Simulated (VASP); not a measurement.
```
CELL_PARAMETERS angstrom
3.11000 0.00000 0.00000
-1.55500 2.69334 0.00000
0.00000 0.00000 4.98000
ATOMIC_POSITIONS crystal
Al 0.33333 0.66667 0.00000
Al 0.66667 0.33333 0.50000
N 0.33333 0.66667 0.38200
N 0.66667 0.33333 0.88200
```

Space group P6₃mc; a generated structure, not necessarily the stable one.

These are results of VASP, Kohn-Sham DFT of a periodic cell, PBEsol, VASP PAW PBE potentials, recommended, not measurements.

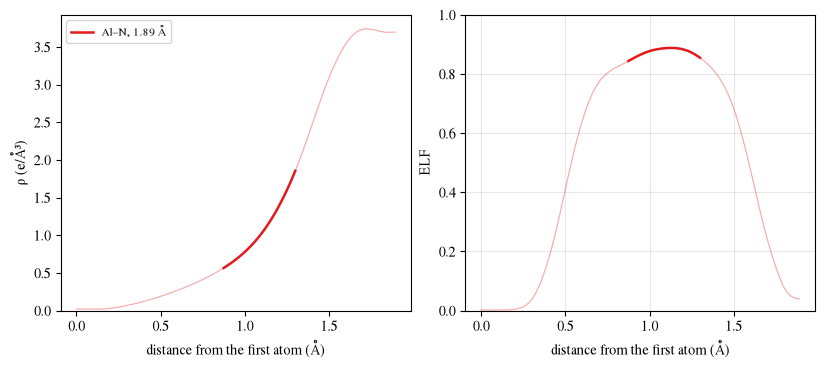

AlN. Valence pseudo-density and electron localisation function along straight lines between neighbouring atoms. Thin, pale parts lie inside the atomic spheres.

Core electrons are frozen (PAW), and the valence fields are smoothed inside the atomic spheres.

> What can be read from the curves?

Al–N (1.89 Å): ρ at the midpoint is about 0.68 e/Å³; the ELF peaks at about 0.90 in the valence shell of N, 0.8 Å from its nucleus, and is about 0.85 at the midpoint.

The PBEsol single point behind this (4 atoms in its input) took 13 s of wall time on one MPI rank of Intel Xeon 6975P-C (Granite Rapids). Command: `mpirun -np 1 vasp_std > vasp.out`. The host was shared with other jobs.
